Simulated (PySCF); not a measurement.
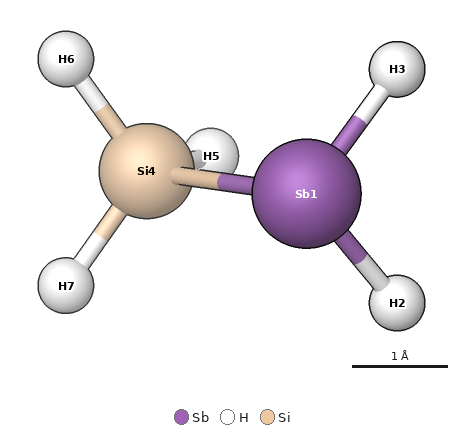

Fig. 1: The input geometry (ball-and-stick view, seen at an oblique angle; atoms are numbered from 1 in the order of the input). Sticks mark near contacts.

Frequency calculation of SiSbH$_{5}$

The run: frequency calculation of SiSbH$_{5}$ (SbH2(SiH3)). Method and program: HF/ma-def2-TZVP, RHF, core potentials def2-svp (PySCF 2.14.0).

The geometry was optimised with HF/ma-def2-TZVP symmetrised. Figures and captions count atoms from 1; the log counts them from 0 in places.

### Input file (calc.py)
```python
from pyscf import gto, symm
from pyscf.hessian import thermo

molecule = gto.M(
    atom='start.xyz',
    verbose=3,
    max_memory=1860,
    basis='ma-def2-tzvp',
    ecp={'Sb': 'def2-svp'},
    spin=0,
)

myscf = molecule.RHF()
myscf = myscf.density_fit()
myscf.kernel()

etot = myscf.e_tot
print(f'total energy: {etot:.8f} hartree')
hess = myscf.Hessian().kernel()
modes = thermo.harmonic_analysis(molecule, hess)
thermo.dump_normal_mode(molecule, modes)
symm.geom.TOLERANCE = 1e-3  # for the symmetry number
th = thermo.thermo(myscf, modes['freq_au'], 200, 101325)
thermo.dump_thermo(molecule, th)
```

### File start.xyz
```
7

Sb     0.221843     0.393577     0.276314
H      1.594421     0.434189    -0.720569
H     -0.595283     1.589363    -0.607849
Si    -0.879532    -1.568126    -1.016221
H     -0.848052    -1.366231    -2.476624
H     -2.282596    -1.693607    -0.574184
H     -0.159840    -2.813462    -0.683458
```

Run on 1 thread of Intel Xeon @ 2.50GHz (Skylake/Cascade Lake), 189 GiB of memory available, shared host.

Command:
```bash
OMP_NUM_THREADS=1 python calc.py
```

### Log
```
WARN: Even tempered Gaussians are generated as DF auxbasis for  Si Sb H

converged SCF energy = -531.100390605488
total energy: -531.10039061 hartree
Mode                                 0                   1                   2
Irrep
Freq [cm^-1]                      128.6888            318.0112            426.6541
Reduced mass [au]                   1.0123              9.3011              1.0225
Force const [Dyne/A]                0.0099              0.5542              0.1097
Char temp [K]                     185.1545            457.5473            613.8603
Normal mode                   x     y     z       x     y     z       x     y     z
       0  Sb                 0.01 -0.00 -0.00    0.02  0.03  0.02   -0.00  0.00  0.00
       1   H                -0.21  0.35 -0.28   -0.00  0.01 -0.01    0.19  0.33  0.28
       2   H                -0.39 -0.04  0.31    0.01  0.00 -0.01   -0.19 -0.33 -0.28
       3  Si                 0.00 -0.00 -0.00   -0.07 -0.12 -0.08    0.02 -0.01 -0.00
       4   H                 0.34 -0.18 -0.02   -0.05 -0.08 -0.07   -0.21  0.11  0.01
       5   H                -0.11  0.28 -0.28   -0.07 -0.13 -0.10    0.05  0.42  0.24
       6   H                -0.28 -0.08  0.30   -0.07 -0.13 -0.10   -0.33 -0.27 -0.23
Mode                                 3                   4                   5
Irrep
Freq [cm^-1]                      444.8402            663.4581            683.9598
Reduced mass [au]                   1.0301              1.0981              1.0899
Force const [Dyne/A]                0.1201              0.2848              0.3004
Char temp [K]                     640.0260            954.5685            984.0659
Normal mode                   x     y     z       x     y     z       x     y     z
       0  Sb                 0.00  0.00  0.00   -0.00 -0.00 -0.01    0.01 -0.00 -0.00
       1   H                -0.20 -0.32 -0.30    0.22  0.31  0.32    0.19  0.38  0.28
       2   H                -0.18 -0.33 -0.30    0.16  0.34  0.32   -0.23 -0.36 -0.28
       3  Si                 0.00  0.00  0.03   -0.01 -0.02  0.04   -0.04  0.02  0.00
       4   H                 0.26  0.48  0.10    0.25  0.46  0.11    0.15 -0.08 -0.01
       5   H                -0.08 -0.12 -0.28   -0.08 -0.09 -0.23   -0.06 -0.38 -0.18
       6   H                -0.07 -0.12 -0.28   -0.05 -0.11 -0.23    0.29  0.26  0.17
Mode                                 6                   7                   8
Irrep
Freq [cm^-1]                      909.0307            969.1038           1025.4368
Reduced mass [au]                   1.0162              1.0986              1.0386
Force const [Dyne/A]                0.4948              0.6079              0.6434
Char temp [K]                    1307.8927           1394.3246           1475.3752
Normal mode                   x     y     z       x     y     z       x     y     z
       0  Sb                 0.00  0.01 -0.01    0.00  0.00  0.00   -0.00 -0.00  0.00
       1   H                 0.27 -0.53  0.36    0.01 -0.06  0.00   -0.02  0.03 -0.03
       2   H                -0.56 -0.10  0.41   -0.05 -0.02  0.00    0.03 -0.00 -0.03
       3  Si                 0.00  0.00  0.00   -0.02 -0.04 -0.03   -0.01 -0.01  0.03
       4   H                -0.04 -0.07 -0.01    0.24  0.45  0.06   -0.14 -0.26 -0.02
       5   H                -0.01  0.01 -0.04    0.06  0.45  0.33   -0.18  0.49 -0.40
       6   H                 0.01 -0.00 -0.04    0.37  0.29  0.31    0.47  0.15 -0.43
Mode                                 9                  10                  11
Irrep
Freq [cm^-1]                     1029.9852           2061.5284           2066.1152
Reduced mass [au]                   1.0364              1.0166              1.0151
Force const [Dyne/A]                0.6478              2.5456              2.5531
Char temp [K]                    1481.9194           2966.0804           2972.6798
Normal mode                   x     y     z       x     y     z       x     y     z
       0  Sb                 0.00 -0.00 -0.00    0.01 -0.00 -0.00   -0.00 -0.00  0.01
       1   H                 0.01  0.02  0.01   -0.57 -0.02  0.41    0.58  0.01 -0.39
       2   H                -0.01 -0.01 -0.01   -0.33  0.50 -0.36   -0.35  0.51 -0.35
       3  Si                 0.03 -0.01 -0.00   -0.00  0.00  0.00    0.00  0.00  0.00
       4   H                -0.65  0.35  0.03   -0.00  0.00  0.00   -0.00 -0.01  0.02
       5   H                -0.12  0.02 -0.44    0.02  0.00 -0.01   -0.00 -0.00 -0.01
       6   H                -0.05  0.07  0.45    0.01 -0.01  0.00   -0.00 -0.00 -0.01
Mode                                12                  13                  14
Irrep
Freq [cm^-1]                     2314.6648           2314.9849           2323.0356
Reduced mass [au]                   1.0428              1.0358              1.0425
Force const [Dyne/A]                3.2916              3.2706              3.3147
Char temp [K]                    3330.2873           3330.7479           3342.3310
Normal mode                   x     y     z       x     y     z       x     y     z
       0  Sb                 0.00 -0.00 -0.00   -0.00  0.00 -0.00    0.00  0.00 -0.00
       1   H                -0.01  0.00  0.01    0.01  0.00 -0.00   -0.01 -0.00  0.01
       2   H                -0.01  0.01 -0.01    0.01 -0.01  0.01    0.01 -0.01  0.01
       3  Si                 0.03 -0.00 -0.01   -0.01  0.03 -0.01    0.00  0.01 -0.03
       4   H                 0.02  0.01 -0.04   -0.00  0.02 -0.05   -0.03 -0.14  0.97
       5   H                -0.92 -0.08  0.29   -0.14  0.00  0.04   -0.04 -0.00 -0.00
       6   H                -0.05  0.12 -0.03    0.48 -0.81  0.22    0.02 -0.03 -0.00
temperature 200.0000 [K]
pressure 101325.00 [Pa]
Rotational constants [GHz] 43.74604 2.80411 2.79702
Symmetry number 1
Zero-point energy (ZPE) 0.04028 [Eh]   105746.879 [J/mol]
                           tot       elec      trans        rot        vib
Entropy [J/mol/K]       276.659      0.000    163.337     96.912     16.410
Cv [J/mol/K]             50.509      0.000     12.472     12.472     25.566
Cp [J/mol/K]             58.824      0.000     20.786     12.472     25.566
Internal energy [J/mol]                      2494.338   2494.338 107831.243
Internal energy [Eh]   -531.05742  -531.10039
Enthalpy [J/mol]                             4157.230   2494.338 107831.243
Enthalpy [Eh]          -531.05679
Gibbs free energy [J/mol]                  -28510.194 -16888.143 104549.282
Gibbs free energy [Eh] -531.07786
```

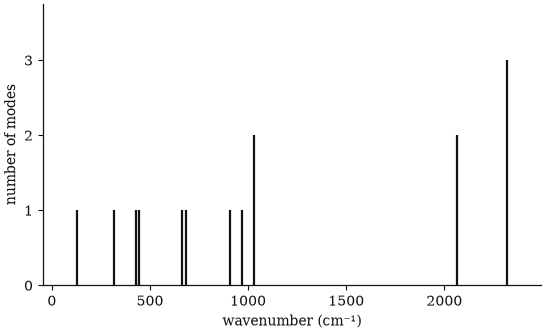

Fig. 2: Harmonic vibrational wavenumbers from the force constants; neighbouring modes closer than 10 cm⁻¹ are counted in one stick. 15 modes from 129 to 2323 cm⁻¹, none imaginary.

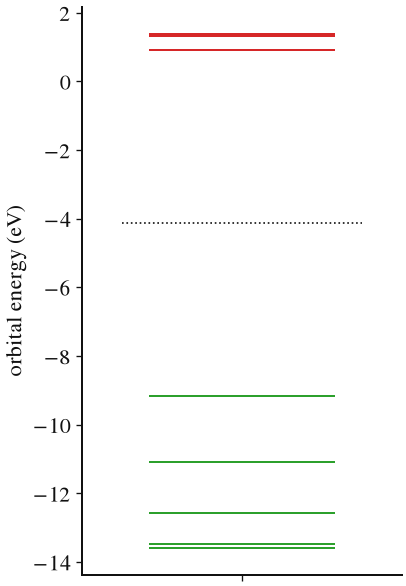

Fig. 3: Orbital energies near the frontier; the dotted line parts filled from empty levels, and levels within 0.02 eV of each other stand side by side. Highest filled −9.17 eV, lowest empty 0.93 eV, 10.10 eV apart.

### Summary

```tsv
quantity	value
outcome	converged
total energy	−531.100391 hartree
basis functions	125
HOMO	−9.17 eV
LUMO	0.93 eV
zero-point energy	0.040277 hartree
dipole moment	0.30 D
wavenumbers, lowest and highest	129 and 2323 cm⁻¹
wall time	3.7 min
peak memory	1.3 GiB
```
